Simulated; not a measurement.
# How bonds meet in amorphous Si₀.₈₀Ge₀.₂₀

Amorphous Si₀.₈₀Ge₀.₂₀ at 3.06 g/cm³. 141 atoms were held at 3500 K as a melt, then quenched to 300 K at 10 K/ps, with Tersoff's potential (1989). After that cell and atoms were relaxed with LDA, which took the density from 2.91 to 3.06 g/cm³.

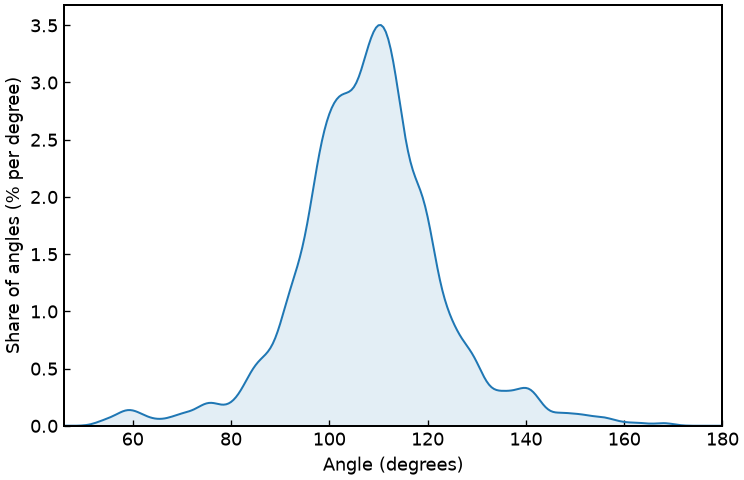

The bond angles average 108.0° with a standard deviation of 14.8°; 86 % of the atoms have four neighbours, 12 % five and 2 % three. The curve is smoothed by 2°.

Unless a measurement is named, the values are calculated.

Measured cost: 9.4 min on 8 threads of Arm Neoverse V1, shared host (cell relaxation, LDA, Si113Ge28, 141 atoms, k-mesh 1×1×1, cutoff 420 eV).
